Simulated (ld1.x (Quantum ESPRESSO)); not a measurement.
**Pseudopotential generation for nickel: PAW, LDA (PW92)**

Task: generate the file, and judge it by its errors in other configurations, its logarithmic derivatives, its ghosts and its cutoff.

The numbers are computed with ld1.x (Quantum ESPRESSO) 7.5 (LDA (PW92), scalar-relativistic, spin-unpolarised reference atom).

## 1. Starting point

Typed settings, in words:

* element: nickel (Ni, Z = 28)
* type: PAW
* frozen core: [Ne]
* valence charge: 18
* reference configuration: 3s2 3p6 3d9 4s1 4p0
* partial waves: 3s (bound): rcut 1.40, rcutus 1.55 bohr; 4s (bound): rcut 1.40, rcutus 1.55 bohr; 3p (bound): rcut 1.10, rcutus 1.40 bohr; 4p (bound, empty): rcut 1.10, rcutus 1.40 bohr; 3d (bound): rcut 1.05, rcutus 1.45 bohr; 3d channel at 2.05 Ry: rcut 1.05, rcutus 1.45 bohr
* local potential: all-electron potential smoothed inside 1.45 bohr (lloc = -1)
* core correction: Bessel-smoothed model core inside 1.20 bohr
* augmentation charge: PSQ, inside the norm-conserving radii

The nodes and maxima of the atom's own shells, from an earlier all-electron run, set the scale for the radii.

All-electron outer shells of the reference configuration (LDA (PW92), scalar-relativistic, ld1.x):

| shell | level (eV) | outermost node (bohr) | outermost maximum (bohr) |
| --- | --- | --- | --- |
| 2s | -974.28 | 0.07 | 0.21 |
| 2p | -838.66 | – | 0.16 |
| 3s | -105.48 | 0.30 | 0.64 |
| 3p | -66.36 | 0.27 | 0.65 |
| 3d | -4.92 | – | 0.63 |
| 4s | -4.73 | 0.93 | 2.32 |
| 4p | -0.84 | 1.02 | 3.55 |

## 2. Generation

Ni.in

```
 &input
   title='Ni', zed=28., rel=1, dft='PW', iswitch=3,
   config='[Ar] 3d9 4s1 4p0',
   nld=3, rlderiv=1.70, eminld=-10.0, emaxld=5.0, deld=0.04
 /
 &inputp
   pseudotype=3, lpaw=.true., tm=.true., lloc=-1, rcloc=1.45,
   nlcc=.true., new_core_ps=.true., rcore=1.20,
   which_augfun='PSQ', rmatch_augfun_nc=.true.,
   file_pseudopw='Ni.UPF', file_wfcaegen='ae.wfc', file_wfcncgen='nc.wfc', file_beta='beta', file_chi='chi', file_wfcusgen='us.wfc'
 /
6
3S  1  0   2.00   0.00  1.40  1.55  0.0
4S  2  0   1.00   0.00  1.40  1.55  0.0
3P  2  1   6.00   0.00  1.10  1.40  0.0
4P  3  1   0.00   0.00  1.10  1.40  0.0
3D  3  2   9.00   0.00  1.05  1.45  0.0
3D  3  2   0.00   2.05  1.05  1.45  0.0
 &test
   configts(1)='3s2 3p6 3d9 4s1 4p0'
 /
```

Launch:

```bash
$ ld1.x < Ni.in > Ni.out
```

The output, Ni.out (without the banner and most projector matrices):

```text
     Program LD1 v.7.5
     --------------------------- All-electron run ----------------------------

     Ni
     scalar relativistic calculation

     atomic number is 28.00
     dft =PW   lsd =0 sic =0 latt =0  beta=0.20 tr2=1.0E-14
     Exchange-correlation= PW
                           (   1   4   0   0   0   0   0)
     mesh =1195 r(mesh) =  98.77016 a.u. xmin = -7.00 dx = 0.01250
     1 Ry =  13.60569312 eV, c = 137.03599908

     n l     nl                  e(Ry)          e(Ha)          e(eV)
     1 0     1S 1( 2.00)      -601.9645      -300.9823     -8190.1443
     2 0     2S 1( 2.00)       -71.6081       -35.8041      -974.2784
     2 1     2P 1( 6.00)       -61.6406       -30.8203      -838.6633
     3 0     3S 1( 2.00)        -7.7524        -3.8762      -105.4768
     3 1     3P 1( 6.00)        -4.8775        -2.4387       -66.3613
     3 2     3D 1( 9.00)        -0.3615        -0.1808        -4.9185
     4 0     4S 1( 1.00)        -0.3477        -0.1738        -4.7303
     4 1     4P 1( 0.00)        -0.0618        -0.0309        -0.8413

     final scf error:  2.3E-15 reached in  27 iterations

     Etot =   -3036.240101 Ry,   -1518.120051 Ha,  -41310.151068 eV

     Ekin =    3077.021412 Ry,    1538.510706 Ha,   41865.009065 eV
     Encl =   -7301.758308 Ry,   -3650.879154 Ha,  -99345.482801 eV
     Eh   =    1310.361491 Ry,     655.180746 Ha,   17828.376333 eV
     Exc  =    -121.864697 Ry,     -60.932348 Ha,   -1658.053665 eV

     normalization and overlap integrals

     s(1S/1S) =  1.000000  <r> =   0.0542  <r2> =    0.0039  r(max) =   0.0353
     s(2S/2S) =  1.000000  <r> =   0.2454  <r2> =    0.0711  r(max) =   0.2055
     s(2P/2P) =  1.000000  <r> =   0.2155  <r2> =    0.0570  r(max) =   0.1641
     s(3S/3S) =  1.000000  <r> =   0.7444  <r2> =    0.6414  r(max) =   0.6410
     s(3P/3P) =  1.000000  <r> =   0.7850  <r2> =    0.7302  r(max) =   0.6491
     s(3D/3D) =  1.000000  <r> =   1.1107  <r2> =    1.7671  r(max) =   0.6331
     s(4S/4S) =  1.000000  <r> =   2.9767  <r2> =   10.4336  r(max) =   2.3229
     s(4P/4P) =  1.000000  <r> =   4.8705  <r2> =   29.2351  r(max) =   3.5530

     ------------------------ End of All-electron run ------------------------

     --------------------- Generating PAW atomic setup --------------------

      Generating local potential from pseudized AE potential:
      Matching radius rcloc =   1.4500

      Local pseudo, rcloc= 1.445 Estimated cut-off energy=    11.93 Ry

      Computing core charge for nlcc:

       r > 1.21 : true rho core
      Core charge pseudized with two Bessel functions
      Integrated core pseudo-charge :   0.00
      Wfc-us  3S rcutus= 1.557  Estimated cut-off energy=    23.47 Ry
      Wfc-us  4S rcutus= 1.557  Estimated cut-off energy=    48.39 Ry
      Wfc-us  3P rcutus= 1.409  Estimated cut-off energy=    42.89 Ry
      Wfc-us  4P rcutus= 1.409  Estimated cut-off energy=    80.99 Ry
      Wfc-us  3D rcutus= 1.445  Estimated cut-off energy=    55.42 Ry
      Wfc-us  3D rcutus= 1.445  Estimated cut-off energy=    98.64 Ry

     Required augmentation: PSQ   radius:    1.550000

     Q pseudized with Bessel functions
     Expected ecutrho=     365.2604 due to l1=  2   l2=  2

     Estimated PAW energy = -423.751121 Ryd

     The PAW screened D coefficients
    -3.54552     1.67396     0.00000     0.00000     0.00000     0.00000
     1.67396     0.64248     0.00000     0.00000     0.00000     0.00000
     0.00000     0.00000    -4.47459    -0.42991     0.00000     0.00000
     0.00000     0.00000    -0.42991    -0.39109     0.00000     0.00000
     0.00000     0.00000     0.00000     0.00000    -1.74455    -1.50464
     0.00000     0.00000     0.00000     0.00000    -1.50464    -3.47732

     The PAW descreened D coefficients (US)
     0.71100    -0.77579     0.00000     0.00000     0.00000     0.00000
    -0.77579    -2.41607     0.00000     0.00000     0.00000     0.00000
     0.00000     0.00000     0.52564    -0.72775     0.00000     0.00000
     0.00000     0.00000    -0.72775    -1.81653     0.00000     0.00000
     0.00000     0.00000     0.00000     0.00000     2.86527     1.18857
     0.00000     0.00000     0.00000     0.00000     1.18857    -2.56752

     ------------------- End of pseudopotential generation -------------------

     [... the all-electron block is printed once more ...]


     Computing logarithmic derivative in   1.71012
     Computing logarithmic derivative in   1.71012
     Computing the partial wave expansion
     R is outside the sphere for l=    0 j= 0.00
     R is outside the sphere for l=    0 j= 0.00
     R is outside the sphere for l=    1 j= 0.00
     R is outside the sphere for l=    1 j= 0.00
     R is outside the sphere for l=    2 j= 0.00
     R is outside the sphere for l=    2 j= 0.00

     ---------------------- Testing the pseudopotential ----------------------

     Ni
     scalar relativistic calculation

     atomic number is 28.00   valence charge is 18.00
     dft = SLA  PW   NOGX NOGC   lsd =0 sic =0 latt =0  beta=0.20 tr2=1.0E-14
     mesh =1195 r(mesh) =  98.77016 xmin = -7.00 dx = 0.01250

     n l     nl             e AE (Ry)        e PS (Ry)    De AE-PS (Ry)
     1 0     3S   1( 2.00)       -7.75240       -7.75238       -0.00002
     2 1     3P   1( 6.00)       -4.87747       -4.87746       -0.00001
     3 2     3D   1( 9.00)       -0.36150       -0.36151        0.00000
     2 0     4S   1( 1.00)       -0.34767       -0.34768        0.00001
     3 1     4P   1( 0.00)       -0.06184       -0.06187        0.00004

     eps = 9.0E-15  iter = 10

     Etot =   -3036.240101 Ry,   -1518.120051 Ha,  -41310.151068 eV
     Etotps =  -423.751125 Ry,    -211.875563 Ha,   -5765.427772 eV

     Ekin =     381.241748 Ry,     190.620874 Ha,    5187.058231 eV
     Encl =    -985.342634 Ry,    -492.671317 Ha,  -13406.269497 eV
     Ehrt =     302.214399 Ry,     151.107200 Ha,    4111.836371 eV
     Ecxc =    -121.864639 Ry,     -60.932319 Ha,   -1658.052877 eV
     (Ecc =      -0.000299 Ry,      -0.000149 Ha,      -0.004063 eV)

     ---------------------- End of pseudopotential test ----------------------
```

It took 3 s on 1 thread of Intel Xeon Platinum 8488C, shared host. This counts the later configuration tests of the new file too.

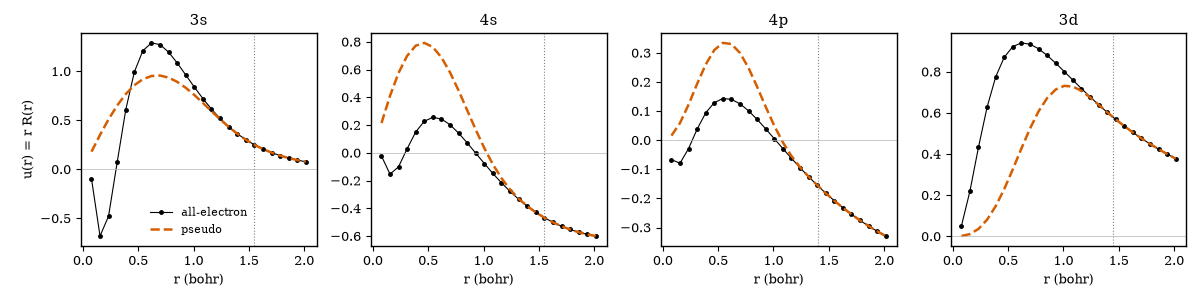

All-electron and pseudo partial waves (3s, 4s, 4p, 3d), with the matching radii dotted. The curves join 26 sampled radii, too few to resolve the innermost nodes.

## 3. Transferability test

Ni.test.in

```
 &input
   title='Ni', zed=28., rel=1, dft='PW', iswitch=2,
   config='[Ar] 3d9 4s1 4p0'
 /
 &test
   file_pseudo='Ni.UPF', nconf=10,
   configts(1)='3s2 3p6 3d9 4s1 4p0',
   configts(2)='3s2 3p6 3d8 4s2 4p0',
   configts(3)='3s2 3p6 3d8 4s1 4p0',
   configts(4)='3s2 3p6 3d8 4s0 4p0',
   configts(5)='3s2 3p6 3d8 4s0 4p2',
   configts(6)='3s2 3p6 3d6 4s0 4p0',
   configts(7)='3s2 3p6 3d7 4s0 4p0',
   configts(8)='3s2 3p6 3d7 4s2 4p0',
   configts(9)='3s2 3p6 3d9 4s1 4p0', lsdts(9)=1,
   configts(10)='3s2 3p6 3d8 4s2 4p0', lsdts(10)=1
 /
```

Launch:

```bash
$ ld1.x < Ni.test.in > Ni.test.out
```

Ni.test.out, the pseudopotential blocks, each with the warnings that came before it, cut to the lines that bear on the results:

```text
     ---------------------- Testing the pseudopotential ----------------------

     Ni
     scalar relativistic calculation

     atomic number is 28.00   valence charge is 18.00
     dft =SLA  PW   NOGX NOGC   lsd =0 sic =0 latt =0  beta=0.20 tr2=1.0E-14
     mesh =1195 r(mesh) =  98.77016 xmin = -7.00 dx = 0.01250

     n l     nl             e AE (Ry)        e PS (Ry)    De AE-PS (Ry)
     1 0     3S   1( 2.00)       -7.75240       -7.75238       -0.00002
     2 1     3P   1( 6.00)       -4.87747       -4.87746       -0.00001
     3 2     3D   1( 9.00)       -0.36150       -0.36151        0.00000
     2 0     4S   1( 1.00)       -0.34767       -0.34768        0.00001
     3 1     4P   1( 0.00)       -0.06184       -0.06187        0.00004

     eps = 9.0E-15  iter = 10

     Etot =   -3036.240101 Ry,   -1518.120051 Ha,  -41310.151068 eV
     Etotps =  -423.751125 Ry,    -211.875563 Ha,   -5765.427772 eV

     Ekin =     381.241748 Ry,     190.620874 Ha,    5187.058231 eV
     Encl =    -985.342634 Ry,    -492.671317 Ha,  -13406.269497 eV
     Ehrt =     302.214399 Ry,     151.107200 Ha,    4111.836371 eV
     Ecxc =    -121.864639 Ry,     -60.932319 Ha,   -1658.052877 eV
     (Ecc =      -0.000299 Ry,      -0.000149 Ha,      -0.004063 eV)

     ---------------------- End of pseudopotential test ----------------------

     Warning: n=1, l=0 expected 0 nodes, found 1
     ---------------------- Testing the pseudopotential ----------------------

     Ni
     [...]
     n l     nl             e AE (Ry)        e PS (Ry)    De AE-PS (Ry)
     1 0     3S   1( 2.00)       -8.12167       -8.06269       -0.05898  !
     2 1     3P   1( 6.00)       -5.23750       -5.19185       -0.04565  !
     3 2     3D   1( 8.00)       -0.67180       -0.63270       -0.03910  !
     2 0     4S   1( 2.00)       -0.43067       -0.43157        0.00090
     3 1     4P   1( 0.00)       -0.09830       -0.12779        0.02949  !

     eps = 6.6E-15  iter = 21

     Etot =   -3036.119779 Ry,   -1518.059890 Ha,  -41308.514002 eV
     Etotps =  -423.660553 Ry,    -211.830277 Ha,   -5764.195476 eV
     dEtot_ae =       0.120322 Ry
     dEtot_ps =       0.090572 Ry,   Delta E=       0.029750 Ry

     [...]
     ---------------------- End of pseudopotential test ----------------------
```

8 tests gave no usable energy difference (3s2 3p6 3d8 4s1 4p0; 3s2 3p6 3d8 4s0 4p0; 3s2 3p6 3d8 4s0 4p2; 3s2 3p6 3d6 4s0 4p0; others); the test run stopped with "negative rho".

Excitation and ionisation energies from 3s2 3p6 3d9 4s1 4p0, with the error of the potential. A star marks tests that logged a warning.

| valence configuration | charge | ΔE all-electron (eV) | error AE − PS (meV) |
| --- | --- | --- | --- |
| 3s2 3p6 3d8 4s2 4p0 * | 0 | 1.637 | +405 |

## 4. Logarithmic derivatives

Taken from the files of the generation run. The phase is arctan(r·u′/u) with u = r·R, unwrapped, with energies in Ry. A pole is an energy at which the radial function vanishes at the test radius. The pseudo phase is shifted by a multiple of π to meet the all-electron one at the reference energy. Levels narrower than the energy grid can be missing from the poles. Left out: s, where the overlap operator is not positive , so their phases aren't trusted. The last column is the largest difference on the grid between −1 and +1 Ry.

| channel | radius (bohr) | reference (Ry) | poles AE | poles PS | window around the reference with phases within 0.05 rad (Ry) | largest difference near zero (rad) |
| --- | --- | --- | --- | --- | --- | --- |
| p | 1.71 | -0.06 | -4.62 | -4.62 | the whole range | 0.001 |
| d | 1.71 | -0.36 | 0.32 | 0.32 | the whole range | 0.000 |

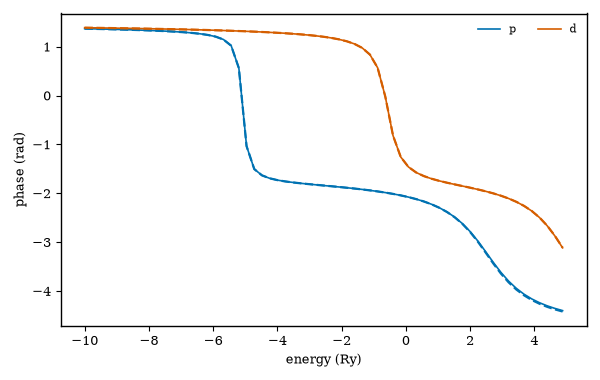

All-electron (solid) and pseudo (dashed) phases against energy.

## 5. Cutoff and ghost test in a Bessel basis

This step uses the generator's waves and projectors in a separate script. Basis: spherical Bessel functions vanishing at 20 bohr, q² up to the cutoff; potential fixed at the reference.

No cutoffs are read. The overlap operator is not positive in s (lowest eigenvalue -9.583), so the test is not defined there. The ghost test is not conclusive.

## 6. What came out

| quantity | value |
| --- | --- |
| cutoffs | not determined |
| bound ghosts | not determined |
| largest test error (AE − PS) | +405 meV, for 3s2 3p6 3d8 4s2 4p0 (this test logged a warning) (8 tests unsolved) |
| largest phase difference near zero energy, channels read | 0.001 rad |
| lowest eigenvalue of the overlap (Bessel basis) | -9.583 (s) |
| density cutoff estimated by the generator | 365 Ry |

In words: The overlap operator is not positive definite in s, so a plane-wave run would break down once the basis is large enough. The worst unpolarised test, 3s2 3p6 3d8 4s2 4p0, is off by 405 meV on 1.6 eV; by total energies transferability rates as poor. The test run broke off, so later configurations gave nothing; the verdict rests on few tests. No cutoffs are read. Ghosts could not be judged. Near zero energy the phases of the channels with partial waves that could be evaluated agree within 0.001 rad.
